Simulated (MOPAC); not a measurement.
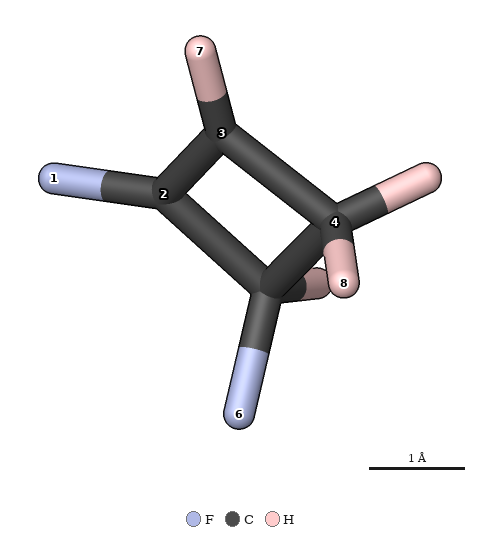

**Figure 1.** The structure as given in the input (stick view, seen at a tilt; atoms are numbered from 1 in the order of the input). Bond lengths as drawn: C–C 1.33 to 1.55 Å, C–F 1.33 to 1.37 Å and C–H 1.07 to 1.09 Å.

## Single-point calculation of C4H4F2

The run: single-point calculation of C4H4F2. Method and program: PM6-D3H4X, closed shell, dispersion D3H4X (MOPAC 23.2.5).

The geometry comes from this level: GFN2-xTB.

## Input file (mol.mop)
```
PM6-D3H4X RELSCF=100 PRECISE NOMM MOZYME 1SCF AUX(PRECISION=6) T=10M THREADS=1
C4H4F2 charge 0

F     0.000000  0    0.000000  0    0.000000  0   0   0   0
C     1.331025  1    0.000000  0    0.000000  0   1   0   0
C     1.326949  1  134.494110  1    0.000000  0   2   1   0
C     1.511859  1   93.035910  1 -179.436980  1   3   2   1
C     1.503986  1   95.537330  1   -2.347510  1   2   3   4
F     1.367957  1  116.668030  1  117.420050  1   5   2   3
H     1.071821  1  134.947630  1   -0.013170  1   3   2   1
H     1.087533  1  114.783010  1   69.341460  1   4   3   7
H     1.087935  1  110.047490  1  132.973260  1   4   8   3
H     1.093593  1  107.060600  1 -132.351810  1   5   6   2
```

Run as:
```bash
mopac mol.mop
```

## What the program printed
```
MOPAC v23.2.5
PM6-D3H4X CALCULATION RESULTS

 *  PM6-D3H4   - CORRECT DISPERSION AND HYDROGEN BOND TERMS USING THE D3H4 METHOD
 *  NOMM       - DO NOT MAKE MM CORRECTION TO CONH BARRIER
 *  MOZYME     - USE LOCALIZED M.O.s IN SOLVING THE SCF EQUATIONS
 *  PRECISE    - TIGHTER CRITERIA TO BE USED
 *  1SCF       - DO 1 SCF AND THEN STOP
 *  THREADS=1  - MULTI-THREADING NOT USED
 *  RELSCF     - DEFAULT SCF CRITERION MULTIPLIED BY 100.0000
 *              (DEFAULT SCF CRITERION = 0.00100)
 *  AUX        - OUTPUT AUXILIARY INFORMATION
PM6-D3H4X RELSCF=100 PRECISE NOMM MOZYME 1SCF AUX(PRECISION=6) T=10M THREADS=1
 C4H4F2 charge 0

  ATOM    CHEMICAL      BOND LENGTH      BOND ANGLE     TWIST ANGLE
 NUMBER    SYMBOL       (ANGSTROMS)      (DEGREES)       (DEGREES)
   (I)                     NA:I           NB:NA:I       NC:NB:NA:I       NA    NB    NC
     1       F          0.00000000       0.0000000       0.0000000        0     0     0
     2       C          1.33102500  *    0.0000000       0.0000000        1     0     0
     3       C          1.32694900  *  134.4941100  *    0.0000000        2     1     0
     4       C          1.51185900  *   93.0359100  * -179.4369800  *     3     2     1
     5       C          1.50398600  *   95.5373300  *   -2.3475100  *     2     3     4
     6       F          1.36795700  *  116.6680300  *  117.4200500  *     5     2     3
     7       H          1.07182100  *  134.9476300  *   -0.0131700  *     3     2     1
     8       H          1.08753300  *  114.7830100  *   69.3414600  *     4     3     7
     9       H          1.08793500  *  110.0474900  *  132.9732600  *     4     8     3
    10       H          1.09359300  *  107.0606000  * -132.3518100  *     5     6     2

          CARTESIAN COORDINATES

    NO.       ATOM           X           Y           Z

     1         F          0.0000      0.0000      0.0000
     2         C          1.3310      0.0000      0.0000
     3         C          2.2610      0.9465      0.0000
     4         C          3.3940     -0.0544     -0.0148
     5         C          2.2958     -1.1513     -0.0760
     6         F          2.2975     -2.0216      0.9794
     7         H          2.2506      2.0183     -0.0002
     8         H          3.9786     -0.0948      0.9013
     9         H          4.0553     -0.0122     -0.8776
    10         H          2.2620     -1.7534     -0.9883

           Empirical Formula: C4 H4 F2  =    10 atoms

      MOLECULAR POINT GROUP   :   C1

          NO CHARGES FOUND.

          COMPUTED CHARGE ON SYSTEM: +0
  SCF CRITERION =     1.000

 -------------------------------------------------------------------------------
 PM6-D3H4X RELSCF=100 PRECISE NOMM MOZYME 1SCF AUX(PRECISION=6) T=10M THREADS=1
 C4H4F2 charge 0

     1SCF WAS SPECIFIED, SO BFGS WAS NOT USED
     SCF FIELD WAS ACHIEVED

                              PM6-D3H4X CALCULATION

          FINAL HEAT OF FORMATION =        -54.85425 KCAL/MOL =    -229.51018 KJ/MOL

          NO. OF FILLED LEVELS    =         17
          MOLECULAR WEIGHT        =         90.0724         POINT GROUP:  C1

          MOLECULAR DIMENSIONS (Angstroms)

            Atom       Atom       Distance
            H     7    F     6     4.15722
            F     1    H     9     4.14656
            H    10    H     8     2.53628

          SCF CALCULATIONS        =          1

          WALL-CLOCK TIME         =      0.008 SECONDS
          COMPUTATION TIME        =      0.006 SECONDS

  ATOM    CHEMICAL      BOND LENGTH      BOND ANGLE     TWIST ANGLE
 NUMBER    SYMBOL       (ANGSTROMS)      (DEGREES)       (DEGREES)
   (I)                     NA:I           NB:NA:I       NC:NB:NA:I       NA    NB    NC
     1       F          0.00000000       0.0000000       0.0000000        0     0     0
     2       C          1.33102500  *    0.0000000       0.0000000        1     0     0
     3       C          1.32694900  *  134.4941100  *    0.0000000        2     1     0
     4       C          1.51185900  *   93.0359100  * -179.4369800  *     3     2     1
     5       C          1.50398600  *   95.5373300  *   -2.3475100  *     2     3     4
     6       F          1.36795700  *  116.6680300  *  117.4200500  *     5     2     3
     7       H          1.07182100  *  134.9476300  *   -0.0131700  *     3     2     1
     8       H          1.08753300  *  114.7830100  *   69.3414600  *     4     3     7
     9       H          1.08793500  *  110.0474900  *  132.9732600  *     4     8     3
    10       H          1.09359300  *  107.0606000  * -132.3518100  *     5     6     2

                             CARTESIAN COORDINATES

   1    F        0.000000000     0.000000000     0.000000000
   2    C        1.331025000     0.000000000     0.000000000
   3    C        2.260998548     0.946542576     0.000000000
   4    C        3.393992551    -0.054368078    -0.014835273
   5    C        2.295758772    -1.151297095    -0.076010762
   6    F        2.297501918    -2.021567879     0.979419046
   7    H        2.250555466     2.018312686    -0.000174368
   8    H        3.978558021    -0.094832787     0.901338207
   9    H        4.055342250    -0.012205148    -0.877645465
  10    H        2.262022702    -1.753419531    -0.988291474

           Empirical Formula: C4 H4 F2  =    10 atoms

              NET ATOMIC CHARGES AND DIPOLE CONTRIBUTIONS

  ATOM NO.   TYPE          CHARGE      No. of ELECS.   s-Pop       p-Pop
    1          F          -0.119084        7.1191     1.96894     5.15015
    2          C           0.100293        3.8997     1.13001     2.76969
    3          C          -0.219140        4.2191     1.12429     3.09485
    4          C          -0.300165        4.3002     1.09607     3.20410
    5          C           0.037898        3.9621     1.13103     2.83108
    6          F          -0.162373        7.1624     1.97366     5.18872
    7          H           0.181120        0.8189     0.81888
    8          H           0.170498        0.8295     0.82950
    9          H           0.160959        0.8390     0.83904
   10          H           0.149993        0.8500     0.85001
 DIPOLE           X         Y         Z       TOTAL
 POINT-CHG.     1.975     0.855    -1.409     2.572
 HYBRID        -0.369    -0.093     0.197     0.429
 SUM            1.606     0.761    -1.212     2.151

          ATOMIC ORBITAL ELECTRON POPULATIONS

     Atom    s        px        py        pz
    1  F   1.96894   1.20258   1.98199   1.96558
    2  C   1.13001   0.80409   0.97476   0.99085
    3  C   1.12429   0.97779   1.06617   1.05089
    4  C   1.09607   1.03540   0.99550   1.17321
    5  C   1.13103   0.96621   0.92742   0.93745
    6  F   1.97366   1.98307   1.65948   1.54616
    7  H   0.81888
    8  H   0.82950
    9  H   0.83904
   10  H   0.85001

 *                    *
 * JOB ENDED NORMALLY *
 *                    *

 TOTAL JOB TIME:             0.02 SECONDS

 == MOPAC DONE ==
```

## Results in brief

| quantity | value |
| --- | --- |
| outcome | converged |
| heat of formation | −54.85 kcal/mol |
| basis functions | 28 |
| hardware | 1 thread of Intel Xeon (Granite Rapids), 64 GiB of memory available, shared host |
| peak memory | 0.11 GiB |

## Remarks

These settings are looser than, or depart from, a standard set-up, so the numbers are not reference values for this system. MOPAC's energies along a path are heats of formation.
